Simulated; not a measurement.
**Single-point calculation of C$_{5}$H$_{11}$F$_{3}$Zr**

C$_{5}$H$_{11}$F$_{3}$Zr, SMILES CC(C)(C)[CH2][Zr]([F])([F])[F], set up with RKS wB97X/def2-TZVPD.

The geometry comes from this level: PBE0-D4/def2-TZVP.

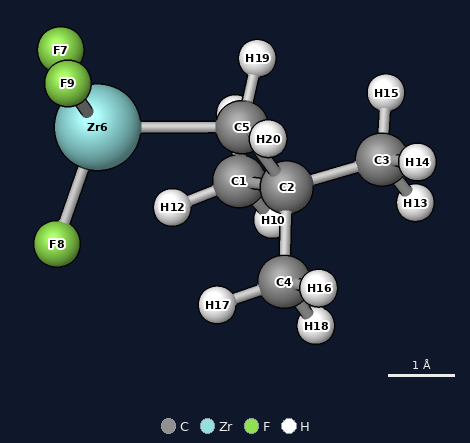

**Figure 1.** The structure (ball-and-stick view, seen at a tilt; atoms are numbered from 1 in the order of the input). Sticks mark near contacts.

**Input file**
```yaml
crystal:
  periodic: [false, false, false]
  atoms:
    - {symbol: C, position_ang: [0.192029, -0.661560, -1.350186]}
    - {symbol: C, position_ang: [0.455677, -0.380798, 0.129907]}
    - {symbol: C, position_ang: [1.942139, -0.586837, 0.418274]}
    - {symbol: C, position_ang: [-0.358126, -1.350711, 0.982662]}
    - {symbol: C, position_ang: [0.054293, 1.065370, 0.461066]}
    - {symbol: Zr, position_ang: [-1.849417, 1.810121, -0.374196]}
    - {symbol: F, position_ang: [-1.464123, 2.365118, -2.152245]}
    - {symbol: F, position_ang: [-3.144275, 0.416378, -0.295249]}
    - {symbol: F, position_ang: [-2.335625, 3.282280, 0.724214]}
    - {symbol: H, position_ang: [0.540468, -1.659397, -1.630154]}
    - {symbol: H, position_ang: [0.700893, 0.063023, -1.991845]}
    - {symbol: H, position_ang: [-0.880261, -0.636535, -1.586374]}
    - {symbol: H, position_ang: [2.244137, -1.618171, 0.211036]}
    - {symbol: H, position_ang: [2.167295, -0.372877, 1.466309]}
    - {symbol: H, position_ang: [2.556038, 0.074804, -0.198877]}
    - {symbol: H, position_ang: [-0.176434, -1.179054, 2.047171]}
    - {symbol: H, position_ang: [-1.431654, -1.246998, 0.801311]}
    - {symbol: H, position_ang: [-0.083945, -2.385465, 0.759700]}
    - {symbol: H, position_ang: [0.793572, 1.763404, 0.031356]}
    - {symbol: H, position_ang: [0.077317, 1.237914, 1.546140]}
basis:
  gaussian: {orbitals: def2-TZVPD}
hamiltonian: {xc: {name: wB97X}}
multiplicity: 3
```

Command:
```bash
dft run in.yaml --threads 4 --pin off --events-out ev --progress --plain --max-ram 46080MiB --backend cuda --devices 0, --max-vram 37GiB
```

**Output**
```
Error: YAML parse error: error: line 27 column 1: unknown field `multiplicity`, expected one of crystal, accuracy, basis, kpoints, hamiltonian, magnetization, projection, total_charge, correlation, batch, efield, external_charges, scf, relax, neb, saddle, md, ramp, phonons, dielectric, real_time, elastic, magnetic_configurations, gw, evaluate, workflow, output, checkpoint, execution
  --> <input>:27:1
   |
25 |   gaussian: {orbitals: def2-TZVPD}
26 | hamiltonian: {xc: {name: wB97X}}
27 | multiplicity: 3
   | ^ unknown field `multiplicity`, expected one of crystal, accuracy, basis, kpoints, hamiltonian, magnetization, projection, total_charge, correlation, batch, efield, external_charges, scf, relax, neb, saddle, md, ramp, phonons, dielectric, real_time, elastic, magnetic_configurations, gw, evaluate, workflow, output, checkpoint, execution
```

**What the run reported**

| quantity | value |
| --- | --- |
| outcome | refused by the program |
| hardware | 4 CPU threads, shared host |

The input was spoiled on purpose: key. The program refused the input: “YAML parse error: error: line 27 column 1: unknown field `multiplicity`, expected one of crystal, accuracy, basis, kpoints, hamiltonian, magnetization, projection, total_charge, correlation, batch, efield, external_charges, scf, relax, neb, saddle, md, ramp, phonons, dielectric, real_time, elastic, …”

Cost: the run behind this (20 atoms in its input) lasted 0.05 s of wall time on one NVIDIA H100 GPU, with 4 threads of AMD EPYC 7R13. The machine and GPU were shared with other jobs. The program was a development build.
